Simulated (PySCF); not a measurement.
# C3H9BO4: a tour of settings

Aim: see how C3H9BO4 (`COCOCB(O)O`) answers to the choice of functional, basis, grid and SCF options, and what happens with inputs that are wrong on purpose.

Computed with PySCF 2.14.0, with density-fitted response routines of our own, on a single molecule, in the gas phase or a continuum. Atoms count from 0, in the outputs and in this text.

### 1 Starting geometry

17 atoms, charge 0, multiplicity 1; geometry from: GFN2-xTB.

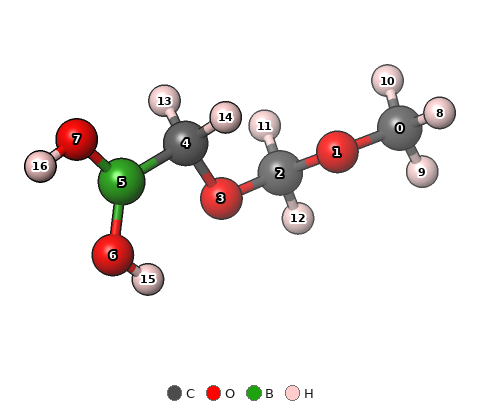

The starting geometry (carbon dark grey, oxygen red, boron green, hydrogen pink), atoms numbered; sticks join atoms by distance.

### 2 NMR shieldings: PBE0/pcSseg-1

Job settings and geometry (Å):

```
{"job": {"kind": "nmr", "xc": "PBE0", "basis": "pcSseg-1"}, "charge": 0, "multiplicity": 1}
C      2.880155     0.812020    -0.419020
O      1.522541     0.800376    -0.068414
C      1.166363    -0.313110     0.712829
O     -0.160511    -0.252838     1.073767
C     -1.070492    -0.396469    -0.027975
B     -2.571540    -0.216251     0.521921
O     -2.798068     0.130876     1.807919
O     -3.602669    -0.414022    -0.319925
H      3.034243     1.703256    -1.022909
H      3.520346     0.854732     0.470915
H      3.147675    -0.078284    -1.002437
H      1.389995    -1.244387     0.146935
H      1.744521    -0.322069     1.652341
H     -0.918096    -1.378891    -0.494217
H     -0.837262     0.356234    -0.788181
H     -1.992054     0.248147     2.313275
H     -4.462147    -0.277290     0.082728
```

Method: GIAO PBE0/pcSseg-1 NMR shielding, non-relativistic, gas phase.

Started as:

```bash
> OMP_NUM_THREADS=1 python probes_run.py task.json out
```

The driver reads the jobs from task.json and runs them one after another.

The log of the run:

```text
coarse grid: 14272 points
cycle   1  E = -444.7490960374  dE =  1.128e+00  |g| = 1.058e+00  |ddm| = 3.428e+00
cycle   2  E = -444.5698894716  dE =  1.792e-01  |g| = 1.473e+00  |ddm| = 1.612e+00
cycle   3  E = -444.9442526632  dE = -3.744e-01  |g| = 8.599e-02  |ddm| = 9.947e-01
cycle   4  E = -444.9454267469  dE = -1.174e-03  |g| = 4.009e-02  |ddm| = 7.589e-02
cycle   5  E = -444.9457225658  dE = -2.958e-04  |g| = 1.089e-02  |ddm| = 2.989e-02
cycle   6  E = -444.9457408016  dE = -1.824e-05  |g| = 3.222e-03  |ddm| = 7.615e-03
cycle   7  E = -444.9457428113  dE = -2.010e-06  |g| = 6.983e-04  |ddm| = 2.504e-03
final grid: 138016 points
cycle   8  E = -445.0325287337  dE = -4.100e-05  |g| = 1.486e-02  |ddm| = 2.273e-02
cycle   9  E = -445.0324919666  dE =  3.677e-05  |g| = 2.096e-02  |ddm| = 1.800e-02
cycle  10  E = -445.0325680049  dE = -7.604e-05  |g| = 1.172e-03  |ddm| = 1.101e-02
cycle  11  E = -445.0325683183  dE = -3.134e-07  |g| = 1.752e-04  |ddm| = 1.157e-03
cycle  12  E = -445.0325683229  dE = -4.539e-09  |g| = 9.892e-05  |ddm| = 1.642e-04
cycle  13  E = -445.0325683244  dE = -1.576e-09  |g| = 2.275e-05  |ddm| = 6.226e-05
cycle  14  E = -445.0325683245  dE = -8.890e-11  |g| = 5.193e-06  |ddm| = 1.673e-05
converged SCF energy = -445.0325683245

GIAO shielding tensors (ppm)
atom      isotropic    diamagn.    paramagn.     s11        s22        s33       span
  0 C      132.061     242.207    -110.146    101.418    110.380    184.385     82.967
  1 O      293.756     402.117    -108.361    248.853    284.360    348.056     99.203
  2 C       83.275     242.609    -159.334     55.746     78.947    115.133     59.387
  3 O      280.802     399.761    -118.960    229.485    291.840    321.080     91.595
  4 C      125.626     256.178    -130.552     86.170    109.212    181.495     95.325
  5 B       71.401     194.693    -123.292     58.519     61.399     94.286     35.767
  6 O      211.101     387.862    -176.761     77.363    255.498    300.442    223.079
  7 O      228.036     383.152    -155.116    129.352    267.752    287.004    157.652
  8 H       27.845      28.256      -0.411     23.944     25.606     33.984     10.040
  9 H       28.544      27.654       0.890     24.588     26.219     34.825     10.237
 10 H       28.587      28.697      -0.111     24.626     26.434     34.700     10.074
 11 H       27.277      31.856      -4.578     23.534     27.818     30.479      6.945
 12 H       26.852      30.412      -3.560     22.541     27.412     30.603      8.061
 13 H       28.704      33.166      -4.462     25.112     27.471     33.530      8.418
 14 H       27.692      34.305      -6.613     22.372     28.473     32.231      9.859
 15 H       26.092      34.266      -8.174     18.299     26.249     33.727     15.427
 16 H       27.547      27.412       0.135     21.634     22.978     38.029     16.395
```

It took 22 s on 1 thread of Intel Xeon 6975P-C, shared host; peak memory 0.81 GiB.

Shifts follow as δ = σ(reference) − σ, with reference shieldings (ppm) from runs at the same level and on the same kind of geometry: ¹H TMS 31.72, ¹³C TMS 186.9, ¹⁷O H2O 336.1, ¹¹B BF3·OEt2 100.1. The references are single molecules in the gas phase, so shifts against H2O, NH3, PH3, H3PO4 or CFCl3 are not on the usual liquid scales and can be off by tens of ppm. Atoms listed in one row are averaged.

```csv
atoms,environment,σ (ppm),δ (ppm),δ scaled to CDCl3
C2,sp3 carbon bearing two oxygens,83.3,103.6,99.2
C4,sp3 CH2 bonded to B and O,125.6,61.3,57.9
C0,methyl carbon bonded to O,132.1,54.9,51.6
"H15, H16",hydrogen on an oxygen bonded to B,26.82,4.90,–
"H11, H12",hydrogen on an sp3 carbon bearing two oxygens,27.06,4.65,4.49
"H13, H14",hydrogen on an sp3 CH2 bonded to B and O,28.20,3.52,3.42
"H8, H9, H10",hydrogen on a methyl carbon bonded to O,28.33,3.39,3.30
"O6, O7","oxygen bonded to B, H",219.6,116.5,–
O3,ether oxygen,280.8,55.3,–
O1,ether oxygen,293.8,42.3,–
B5,"boron bonded to C, 2 O",71.4,28.7,–
```

The scaled column applies a straight-line fit of computed shieldings to shifts measured in CDCl3 (root-mean-square error 0.16 ppm for H, 1.9 ppm for C).

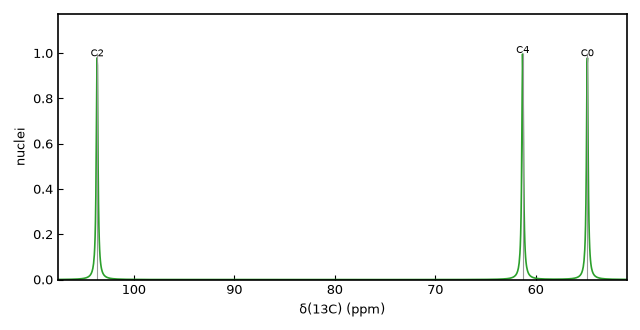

¹³C lines at the computed shifts, without couplings. Lines are broadened to a width of 0.20 ppm (Lorentzian).

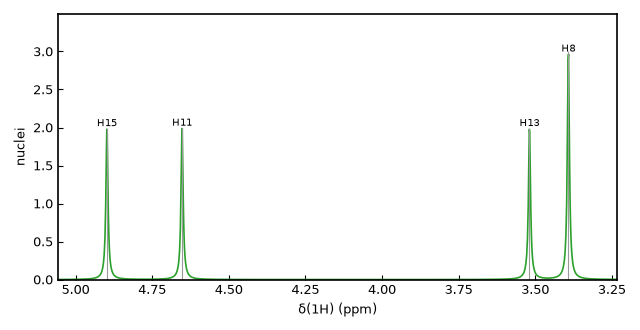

¹H lines at the computed shifts, without couplings. Lines are broadened to a width of 0.01 ppm (Lorentzian).

The run also stored atomic charges by several schemes (e):

| atoms | Mulliken | IAO | Hirshfeld | ESP fit |
| --- | --- | --- | --- | --- |
| C0 | -0.04 | -0.20 | -0.04 | -0.27 |
| O1 | -0.52 | -0.40 | -0.15 | -0.27 |
| C2 | 0.32 | 0.15 | 0.07 | 0.30 |
| O3 | -0.55 | -0.39 | -0.14 | -0.48 |
| C4 | -0.18 | -0.24 | -0.08 | -0.04 |
| B5 | 0.53 | 0.52 | 0.25 | 0.71 |
| O6, O7 | -0.40 | -0.55 | -0.26 | -0.74 |

Hirshfeld charges:

C0 -0.04; O1 -0.15; C2 0.07; O3 -0.14; C4 -0.08; B5 0.25; O6 -0.27; O7 -0.26; H8 0.05; H9 0.04; H10 0.04; H11 0.03; H12 0.04; H13 0.04; H14 0.04; H15 0.17; H16 0.18

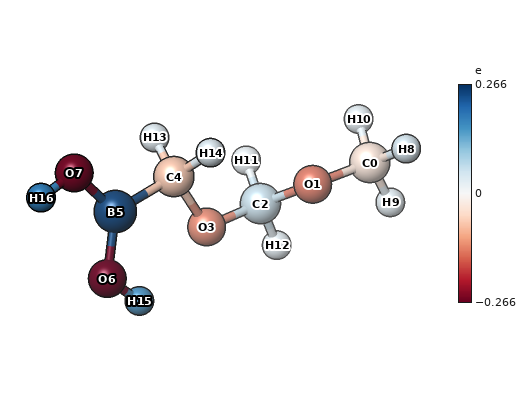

Hirshfeld charges, as colours on the atoms.

Mayer bond orders: C0–O1 0.93, O1–C2 0.92, C2–O3 1.01, O3–C4 0.85, C4–B5 0.93, B5–O6 1.27, B5–O7 1.26.

Orbitals, density, ELF and potential are computed afterwards from the orbital file.

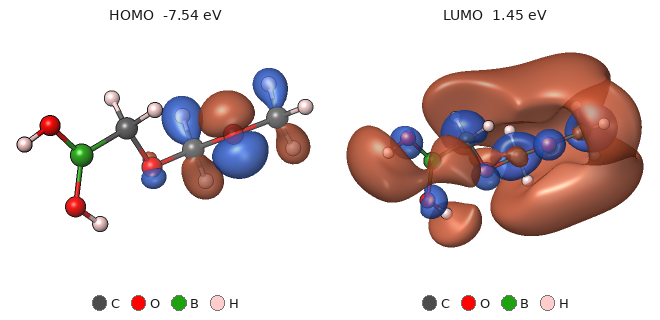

PBE0/pcSseg-1 orbitals near the gap, drawn at the value that encloses 70 % of each; the two colours are the two signs.

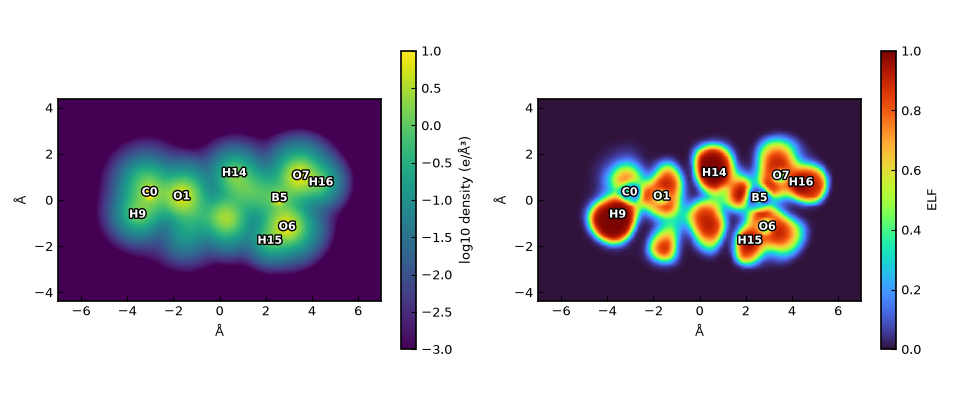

Density (left) and ELF (right) in a plane through or near 9 of the atoms.

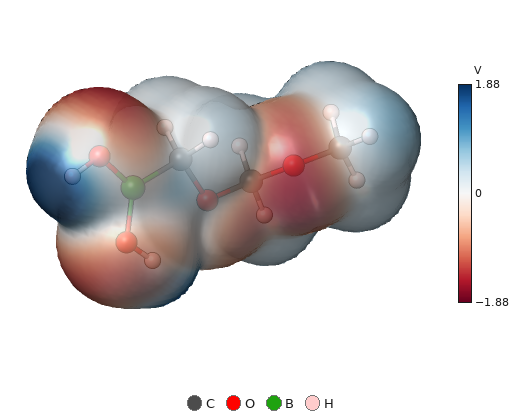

Electrostatic potential on the surface of density 0.002 e/bohr³; red is low, blue high. It runs from -1.39 V near O1 to 1.88 V near H16.

### 3 TDDFT and polarisability: PBE0/def2-SVPD

Settings changed since step 2:

```diff
@@ -1,2 +1,2 @@
-{"job": {"kind": "nmr", "xc": "PBE0", "basis": "pcSseg-1"}, "charge": 0, "multiplicity": 1}
+{"job": {"kind": "uv", "xc": "PBE0", "basis": "def2-SVPD", "nstates": 6, "ntriplets": 2}, "charge": 0, "multiplicity": 1}
 C      2.880155     0.812020    -0.419020
```

Level: TDDFT PBE0/def2-SVPD, vertical, gas phase, core orbitals frozen in the response.

The log of the run:

```text
coarse grid: 14272 points
cycle   1  E = -444.5096908461  dE =  1.057e+00  |g| = 9.987e-01  |ddm| = 5.550e+00
cycle   2  E = -444.3056384949  dE =  2.041e-01  |g| = 1.452e+00  |ddm| = 2.210e+00
cycle   3  E = -444.6960687837  dE = -3.904e-01  |g| = 7.958e-02  |ddm| = 1.326e+00
cycle   4  E = -444.6970329206  dE = -9.641e-04  |g| = 4.077e-02  |ddm| = 1.280e-01
cycle   5  E = -444.6973593544  dE = -3.264e-04  |g| = 1.084e-02  |ddm| = 5.009e-02
cycle   6  E = -444.6973786430  dE = -1.929e-05  |g| = 3.273e-03  |ddm| = 1.275e-02
cycle   7  E = -444.6973808737  dE = -2.231e-06  |g| = 6.481e-04  |ddm| = 4.108e-03
final grid: 138016 points
cycle   8  E = -444.7824855961  dE = -4.876e-05  |g| = 1.369e-02  |ddm| = 1.230e-01
cycle   9  E = -444.7824506137  dE =  3.498e-05  |g| = 1.960e-02  |ddm| = 3.275e-02
cycle  10  E = -444.7825214473  dE = -7.083e-05  |g| = 1.223e-03  |ddm| = 1.818e-02
cycle  11  E = -444.7825218110  dE = -3.637e-07  |g| = 1.954e-04  |ddm| = 1.618e-03
cycle  12  E = -444.7825218168  dE = -5.811e-09  |g| = 1.113e-04  |ddm| = 3.531e-04
cycle  13  E = -444.7825218190  dE = -2.193e-09  |g| = 2.497e-05  |ddm| = 1.170e-04
cycle  14  E = -444.7825218191  dE = -1.206e-10  |g| = 4.974e-06  |ddm| = 3.422e-05
converged SCF energy = -444.7825218191

Static polarisability (au): isotropic 69.742, principal 57.995 65.271 85.961

Singlet excitations
state   eV       nm        f      main configurations
  1   7.0371    176.2   0.02224   H->L 0.59, H->L+1 0.39
  2   7.3360    169.0   0.00177   H-1->L 0.74, H->L+1 0.11
  3   7.4047    167.4   0.01379   H->L+1 0.45, H->L 0.29, H-1->L 0.17
  4   7.8173    158.6   0.00127   H->L+2 0.76
  5   7.9336    156.3   0.01717   H-1->L+1 0.85
  6   8.1040    153.0   0.01878   H-1->L+2 0.56, H->L+3 0.19

Triplet excitations (Tamm-Dancoff, eV): 6.8770 7.2372
```

It took 33 s on 1 thread of Intel Xeon 6975P-C, shared host; peak memory 0.93 GiB.

Frontier orbitals and where they lie:

```csv
orbital,eV,atoms
HOMO−3,-9.38,"O6 44 %, O7 41 %, B5 8 %"
HOMO−2,-8.98,"C4 29 %, O3 17 %, B5 16 %"
HOMO−1,-8.12,"O3 56 %, C4 12 %, O1 7 %"
HOMO,-7.69,"O1 56 %, C2 11 %, C0 9 %"
LUMO,0.25,"B5 47 %, O7 13 %, H16 9 %"
LUMO+1,0.77,"C0 26 %, C2 11 %, H10 10 %"
LUMO+2,1.13,"O6 20 %, O3 15 %, O7 12 %"
```

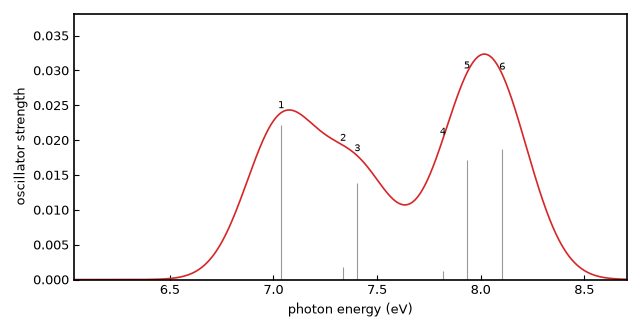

Absorption spectrum from the 6 singlet states computed; above the last one it falls off for lack of states. Lines are broadened to a width of 0.40 eV (Gaussian).

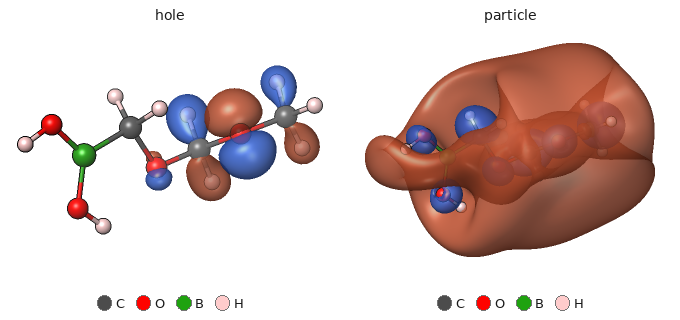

Leading natural transition orbitals of singlet state 1: the electron leaves the hole (left) for the particle orbital (right).

Further results of this job:

```csv
property,computed
dipole moment (D),1.83
polarisability (Å³),10.33
HOMO–LUMO gap (eV),7.94
−ε(HOMO) (eV),7.69
```

[end of part 1 of 2]
